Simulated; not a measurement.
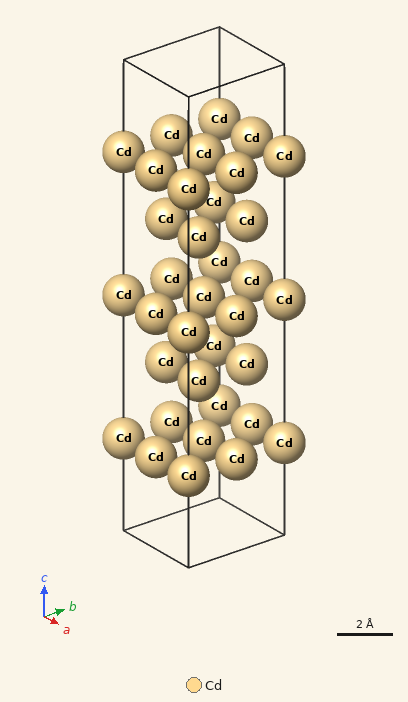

Fig. 1: The input geometry (spheres-only view of the 2 × 2 repeat of the cell, with the vacuum cut short, seen slightly off an axis).

**Cd: geometry relaxation (part 1 of 2)**

- system: Cd (slab, 5 atoms in the cell)
- method: DFT, PBEsol, PAW with the program's default frozen-core files, scalar-relativistic, no spin polarisation

It belongs to a series of runs on one base structure; here: atoms relaxed, PAW files.

Input file
```yaml
crystal:
  lattice:
    - [2.9756395389, 0.0, 0.0]
    - [-1.4878197695, 2.5769794332, 0.0]
    - [0.0, 0.0, 23.8812]
  atoms:
    - { symbol: Cd, position: [0.0, 0.0, 0.2721797463] }
    - { symbol: Cd, position: [0.333333334, 0.666666666, 0.3860898733] }
    - { symbol: Cd, position: [0.0, 0.0, 0.4999999997] }
    - { symbol: Cd, position: [0.333333334, 0.666666666, 0.6139101267] }
    - { symbol: Cd, position: [0.0, 0.0, 0.7278202537] }
kpoints:
  mp_grid: { grid: [14, 14, 1] }
scf:
  occupations: { method: fermi_dirac, width: 0.1 }
hamiltonian:
  xc: pbesol
  pseudopotentials: { kind: paw }
output:
  forces: true
  stress: true
  eigenvalues: true
relax:
  f_tol: 0.01
  max_steps: 40
efield:
  axis: 3
  amplitude: 0
  dipole_correction: true
```

Hardware: 2 threads of Intel Xeon @ 2.90GHz (Ice Lake), 16 GiB of memory available, shared host.

Launch command:
```bash
dft run input.yaml --threads 2 --pin off --max-ram 4096MiB --backend cpu --events-out ev --progress --plain --runs-dir out
```

The program's output
```
Warning: output.stress: scf.convergence.dr2_threshold = 1e-7 eV (the SCF's general default) is looser than the 5e-10 eV advised for a printed stress (1e-10 eV for each atom of the cell: 5). What an SCF threshold leaves in a stress goes as its square root, and in the free energy as the threshold itself, and one threshold admits the most on a small cell: of the crystals measured, under no hybrid functional and no lock of the moments, on runs that ended without the residual-converged pass, on stresses that held no estimate of that error, the worst erred by over 100 MPa in a component at 1e-7 eV an atom and by under 5 at 1e-10. Every solve of this run answers to scf.convergence.dr2_threshold, and the tensor of one is reported: a single SCF on the reported geometry and on this run's grids (its basis.xc_grid and basis.ecutrho_ratio typed), with scf.convergence.dr2_threshold at 5e-10 eV or tighter, prints it and tightens no other solve. Else set scf.convergence.dr2_threshold to 5e-10 eV or tighter. The threshold is an SCF's pass mark: one that does not reach it within its budget of iterations ends unconverged, or closes short of it on a stop that the run arms, and scf.convergence.dr2_threshold's page says what that costs each kind of run
Engine: dft, x86_64-unknown-linux-gnu
Pseudopotentials: kind: paw
Pseudopotential: Cd, paw, valence charge 20, recommended cutoff 420 eV (normal), Cd.paw
Functional definition: PBEsol
  exchange = pbesol_x
  correlation = pbesol_c
Crystal: 5 atoms, lattice volume = 183.125 Å³
Basis set: ecut = 420 eV, 3475 PW (Γ), exchange–correlation on 40×40×320 points (8 copies of the dense FFT grid, shifted against one another)
Bands: 60, of which v1, the nominal top of the filled ones, is band 50 counted from 1 (49 counted from 0)
Symmetry: 6 space group operations
k-points: 24 of 196 (time reversal used)
Non-local potential: Cd, projectors of the file, l = 0: 3, l = 1: 2, l = 2: 2, l = 3: 1
PAW form: soft (Blöchl's): semilocal exchange-correlation on the pseudo side does not see the compensation charge
PAW frozen core: Cd, regenerated for the run's functional, and the local potential with it (the file was generated under x = pbe(κ = 0.804, μ = 0.2195149727645171), c = pbe(β = 0.06672455060314922))
PAW one-centre angular grid: Cd, 590 points (default); XC on 64 Gauss nodes
Initial density: superposition of atomic densities (neutral atoms: chi_scale 0, normalization atom), corrected by the library's trained network
Initial wavefunctions: pseudopotential atomic-orbital guess
Functional: x = pbesol(κ = 0.804, μ = 0.12345679012345678), c = pbesol(β = 0.046)
SCF iter   1: F=—  HF=-40920.007222 eV  |F-HF|=—  |Δ(HF+E_count)|=         —  Δρ=4.04e-3  dr2=3.28e-2  ethr=1.77e-3  p=0.000 e·Å  D=6.74e-11 V/Å  ΔV_dip=-0.00 eV  dr2_dipole=2.20e-7  V_vac-E_F(+/−)=4.10/4.10 eV  ⟨swp⟩=8.6  Hψ=5792  notcnv=0  defer=26
efield: sawtooth ramp at fractional position 0.9500 (placed from the atoms, in the widest stretch of the axis that holds none; the zero of the levels goes with the place), width 0.1000; the density the first Hamiltonian is built on has a dipole p = 0.000 e·Å; the dipole correction subtracts the counter field D = 6.74e-11 V/Å, which shifts the + side's vacuum level by -0.00 eV against the − side's; the planar-averaged density in the ramp window peaks in size at 9.0e-5 e/Å³
preconditioner: auto → LDOS  [metal: Δε(μ)=0.088 eV  Ē_g=12.406 eV  σ=0.100 eV  W_gap=0.22  n_scr=36 (ndim 8)  ℏωp=21.3 eV  f_vac=0.409  D(μ)=1.34/eV (n_scr^D=8)  β→1.0]
SCF iter   2: F=—  HF=-40920.009205 eV  |F-HF|=—  |Δ(HF+E_count)|=   1.98e-3  Δρ=5.37e-3  dr2=3.78e-2  ethr=3.28e-5  p=0.000 e·Å  D=5.13e-5 V/Å  ΔV_dip=-0.00 eV  dr2_dipole=7.28e-7  V_vac-E_F(+/−)=3.92/3.92 eV  ⟨swp⟩=2.7  Hψ=3208  notcnv=0  defer=52
SCF iter   3: F=—  HF=-40919.995924 eV  |F-HF|=—  |Δ(HF+E_count)|=   1.33e-2  Δρ=7.64e-4  dr2=1.04e-3  ethr=3.28e-5  p=0.000 e·Å  D=6.94e-6 V/Å  ΔV_dip=-0.00 eV  dr2_dipole=5.91e-9  V_vac-E_F(+/−)=3.89/3.89 eV  ⟨swp⟩=2.0  Hψ=2588  notcnv=0  defer=52
SCF iter   4: F=—  HF=-40919.995635 eV  |F-HF|=—  |Δ(HF+E_count)|=   2.89e-4  Δρ=7.58e-5  dr2=1.23e-5  ethr=1.04e-6  p=0.000 e·Å  D=1.26e-6 V/Å  ΔV_dip=-0.00 eV  dr2_dipole=1.08e-9  V_vac-E_F(+/−)=3.89/3.89 eV  ⟨swp⟩=2.6  Hψ=2593  notcnv=0  defer=52
SCF iter   5: F=—  HF=-40919.995635 eV  |F-HF|=—  |Δ(HF+E_count)|=   1.88e-7  Δρ=6.55e-5  dr2=6.59e-6  ethr=1.23e-8  p=0.000 e·Å  D=7.66e-7 V/Å  ΔV_dip=-0.00 eV  dr2_dipole=4.61e-11  V_vac-E_F(+/−)=3.88/3.88 eV  ⟨swp⟩=2.6  Hψ=2781  notcnv=0  defer=52
iter 6 did not close the SCF: its close was put off until two iterations running show no level that it waits for move by more than its bar (scf_convergence_deferred on its scf_iter line)
SCF iter   6: F=-40919.995633 eV  HF=-40919.995633 eV  |F-HF|=9.09e-8  |Δ(HF+E_count)|=   2.06e-6  Δρ=8.24e-6  dr2=1.49e-7  ethr=2.50e-9  p=0.000 e·Å  D=2.57e-7 V/Å  ΔV_dip=-0.00 eV  dr2_dipole=7.26e-14  V_vac-E_F(+/−)=3.88/3.88 eV  ⟨swp⟩=11.0  Hψ=7207  notcnv=0
iter 7 did not close the SCF: its close was put off until two iterations running show no level that it waits for move by more than its bar (scf_convergence_deferred on its scf_iter line)
SCF iter   7: F=-40919.995633 eV  HF=-40919.995633 eV  |F-HF|=1.63e-8  |Δ(HF+E_count)|=   7.98e-9  Δρ=2.96e-6  dr2=2.13e-8  ethr=1.49e-10  p=0.000 e·Å  D=9.49e-8 V/Å  ΔV_dip=-0.00 eV  dr2_dipole=1.25e-15  V_vac-E_F(+/−)=3.88/3.88 eV  ⟨swp⟩=2.6  Hψ=4029  notcnv=0
SCF iter   8: F=-40919.995633 eV  HF=-40919.995633 eV  |F-HF|=4.00e-10  |Δ(HF+E_count)|=   2.64e-9  Δρ=4.80e-7  dr2=4.55e-10  ethr=2.13e-11  p=0.000 e·Å  D=2.74e-8 V/Å  ΔV_dip=-0.00 eV  dr2_dipole=2.34e-14  V_vac-E_F(+/−)=3.88/3.88 eV  ⟨swp⟩=2.2  Hψ=3945  notcnv=0
WARN: efield: at this solve's end the planar-averaged density reaches 2.43e-5 e/Å³ inside the ramp window [0.9081, 0.0919] (bound 1e-5 e/Å³); the window's nearer edge stands 4.31 Å from this solve's nearest atom along the axis. Its work functions, free energy, forces, stress, dipole, levels and responses can be off, and this figure does not tell by how much. A short vacuum, a low `basis.ecutwfc` or `basis.ecutrho_ratio` and negative occupations (`scf.occupations.method`) can put density there. See the manual's quickstart, § The vacuum guard
SCF 1 converged in 8 iterations: F = -40919.995633 eV  dr2 = 4.55e-10
  greatest PAW one-centre occupation: 1.000 electrons in one spin orbital (limit 2), on the Cd atom at site 2 (counted from 0), in its partial waves of l = 0
relax step   1: F+E_penalty+E_count = -40919.99563337 eV  Δ(F+E_penalty+E_count) = +0.000e0 eV  max|allowed force component| = 1.049e-1 eV/Å  Δτ_max = 0.0000 Å  (8 SCF iters, dr2 threshold 2.50e-6 eV, accepted)
Initial density: handed on by an earlier stage of this run
Initial wavefunctions: those handed on with the density
iter 1 solved again at ethr=1.53e-5 eV; its pass at ethr=3.10e-3 eV (dr2=1.53e-2 eV) is discarded
SCF iter   1: F=—  HF=-40920.007321 eV  |F-HF|=—  |Δ(HF+E_count)|=         —  Δρ=2.74e-3  dr2=1.60e-2  ethr=1.53e-5  p=0.000 e·Å  D=2.74e-8 V/Å  ΔV_dip=-0.00 eV  dr2_dipole=2.27e-11  V_vac-E_F(+/−)=3.89/3.89 eV  ⟨swp⟩=2.0  Hψ=5324  notcnv=0  defer=50
efield: sawtooth ramp at fractional position 0.9500 (handed on by an earlier solve), width 0.1000; the density the first Hamiltonian is built on has a dipole p = 0.000 e·Å; the dipole correction subtracts the counter field D = 2.74e-8 V/Å, which shifts the + side's vacuum level by -0.00 eV against the − side's; the planar-averaged density in the ramp window peaks in size at 1.8e-5 e/Å³
preconditioner: auto → LDOS  [metal: Δε(μ)=0.085 eV  Ē_g=12.505 eV  σ=0.100 eV  W_gap=0.21  n_scr=36 (ndim 8)  ℏωp=21.3 eV  f_vac=0.415  D(μ)=1.23/eV (n_scr^D=8)  β→1.0]
SCF iter   2: F=—  HF=-40920.008626 eV  |F-HF|=—  |Δ(HF+E_count)|=   1.30e-3  Δρ=2.03e-3  dr2=2.38e-2  ethr=1.53e-5  p=0.000 e·Å  D=2.15e-7 V/Å  ΔV_dip=-0.00 eV  dr2_dipole=3.90e-11  V_vac-E_F(+/−)=3.97/3.97 eV  ⟨swp⟩=2.0  Hψ=2497  notcnv=0  defer=50
SCF iter   3: F=—  HF=-40920.005112 eV  |F-HF|=—  |Δ(HF+E_count)|=   3.51e-3  Δρ=3.24e-4  dr2=1.44e-4  ethr=1.53e-5  p=0.000 e·Å  D=1.29e-7 V/Å  ΔV_dip=-0.00 eV  dr2_dipole=6.86e-12  V_vac-E_F(+/−)=3.91/3.91 eV  ⟨swp⟩=2.0  Hψ=2162  notcnv=0  defer=50
SCF iter   4: F=—  HF=-40920.005168 eV  |F-HF|=—  |Δ(HF+E_count)|=   5.56e-5  Δρ=2.37e-4  dr2=1.03e-4  ethr=1.44e-7  p=-0.000 e·Å  D=-7.65e-8 V/Å  ΔV_dip=0.00 eV  dr2_dipole=5.27e-14  V_vac-E_F(+/−)=3.92/3.92 eV  ⟨swp⟩=2.7  Hψ=2736  notcnv=0  defer=51
iter 5 did not close the SCF: its close was put off until two iterations running show no level that it waits for move by more than its bar (scf_convergence_deferred on its scf_iter line)
SCF iter   5: F=-40920.005138 eV  HF=-40920.005138 eV  |F-HF|=6.44e-7  |Δ(HF+E_count)|=   3.03e-5  Δρ=2.28e-5  dr2=5.11e-7  ethr=6.88e-10  p=-0.000 e·Å  D=-1.32e-7 V/Å  ΔV_dip=0.00 eV  dr2_dipole=1.44e-13  V_vac-E_F(+/−)=3.91/3.91 eV  ⟨swp⟩=11.5  Hψ=8068  notcnv=0
SCF iter   6: F=-40920.005138 eV  HF=-40920.005138 eV  |F-HF|=7.03e-8  |Δ(HF+E_count)|=   7.70e-7  Δρ=7.30e-6  dr2=9.53e-8  ethr=5.11e-10  p=-0.000 e·Å  D=-1.31e-8 V/Å  ΔV_dip=0.00 eV  dr2_dipole=1.25e-14  V_vac-E_F(+/−)=3.91/3.91 eV  ⟨swp⟩=5.5  Hψ=5536  notcnv=0
WARN: efield: at this solve's end the planar-averaged density reaches 1.77e-5 e/Å³ inside the ramp window [0.9081, 0.0919] (bound 1e-5 e/Å³); the window's nearer edge stands 4.40 Å from this solve's nearest atom along the axis. Its work functions, free energy, forces, stress, dipole, levels and responses can be off, and this figure does not tell by how much. A short vacuum, a low `basis.ecutwfc` or `basis.ecutrho_ratio` and negative occupations (`scf.occupations.method`) can put density there. See the manual's quickstart, § The vacuum guard
SCF 2 converged in 6 iterations: F = -40920.005138 eV  dr2 = 9.53e-8
relax step   2: F+E_penalty+E_count = -40920.00513827 eV  Δ(F+E_penalty+E_count) = -9.505e-3 eV  max|allowed force component| = 3.297e-2 eV/Å  Δτ_max = 0.1019 Å  (6 SCF iters, dr2 threshold 6.88e-7 eV, accepted)
SCF iter   1: F=—  HF=-40920.005620 eV  |F-HF|=—  |Δ(HF+E_count)|=         —  Δρ=4.21e-4  dr2=3.60e-4  ethr=3.67e-6  p=-0.000 e·Å  D=-1.31e-8 V/Å  ΔV_dip=0.00 eV  dr2_dipole=1.68e-12  V_vac-E_F(+/−)=3.91/3.91 eV  ⟨swp⟩=3.9  Hψ=3099  notcnv=0  defer=55
efield: sawtooth ramp at fractional position 0.9500 (handed on by an earlier solve), width 0.1000; the density the first Hamiltonian is built on has a dipole p = -0.000 e·Å; the dipole correction subtracts the counter field D = -1.31e-8 V/Å, which shifts the + side's vacuum level by +0.00 eV against the − side's; the planar-averaged density in the ramp window peaks in size at 1.8e-5 e/Å³
preconditioner: auto → LDOS  [metal: Δε(μ)=0.092 eV  Ē_g=12.512 eV  σ=0.100 eV  W_gap=0.22  n_scr=36 (ndim 8)  ℏωp=21.3 eV  f_vac=0.415  D(μ)=1.24/eV (n_scr^D=8)  β→1.0]
SCF iter   2: F=—  HF=-40920.005608 eV  |F-HF|=—  |Δ(HF+E_count)|=   1.18e-5  Δρ=3.04e-4  dr2=5.23e-4  ethr=3.60e-7  p=-0.000 e·Å  D=-2.97e-7 V/Å  ΔV_dip=0.00 eV  dr2_dipole=2.23e-12  V_vac-E_F(+/−)=3.90/3.90 eV  ⟨swp⟩=2.2  Hψ=2687  notcnv=0  defer=52
SCF iter   3: F=—  HF=-40920.005532 eV  |F-HF|=—  |Δ(HF+E_count)|=   7.61e-5  Δρ=3.46e-5  dr2=2.60e-6  ethr=3.60e-7  p=-0.000 e·Å  D=-1.75e-7 V/Å  ΔV_dip=0.00 eV  dr2_dipole=2.30e-13  V_vac-E_F(+/−)=3.91/3.91 eV  ⟨swp⟩=2.0  Hψ=2087  notcnv=0  defer=52
SCF iter   4: F=—  HF=-40920.005583 eV  |F-HF|=—  |Δ(HF+E_count)|=   5.05e-5  Δρ=3.26e-5  dr2=1.70e-6  ethr=2.60e-9  p=-0.000 e·Å  D=-2.16e-8 V/Å  ΔV_dip=0.00 eV  dr2_dipole=3.06e-14  V_vac-E_F(+/−)=3.91/3.91 eV  ⟨swp⟩=2.8  Hψ=2985  notcnv=0  defer=52
SCF iter   5: F=-40920.005582 eV  HF=-40920.005582 eV  |F-HF|=8.00e-10  |Δ(HF+E_count)|=   5.34e-7  Δρ=3.28e-6  dr2=1.56e-8  ethr=1.00e-10  p=-0.000 e·Å  D=-3.02e-8 V/Å  ΔV_dip=0.00 eV  dr2_dipole=8.79e-14  V_vac-E_F(+/−)=3.91/3.91 eV  ⟨swp⟩=10.5  Hψ=6718  notcnv=0
WARN: efield: at this solve's end the planar-averaged density reaches 1.83e-5 e/Å³ inside the ramp window [0.9081, 0.0919] (bound 1e-5 e/Å³); the window's nearer edge stands 4.39 Å from this solve's nearest atom along the axis. Its work functions, free energy, forces, stress, dipole, levels and responses can be off, and this figure does not tell by how much. A short vacuum, a low `basis.ecutwfc` or `basis.ecutrho_ratio` and negative occupations (`scf.occupations.method`) can put density there. See the manual's quickstart, § The vacuum guard
SCF 3 converged in 5 iterations: F = -40920.005582 eV  dr2 = 1.56e-8
relax step   3: F+E_penalty+E_count = -40920.00558212 eV  Δ(F+E_penalty+E_count) = -4.438e-4 eV  max|allowed force component| = 1.628e-3 eV/Å  Δτ_max = 0.0178 Å  (5 SCF iters, accepted)
```

Run time: the run behind this (5 atoms in its input) needed 26 s of wall time on 2 threads of Intel Xeon Platinum 8375C (Ice Lake). The machine was shared, so the time is rough. The program was a development build.
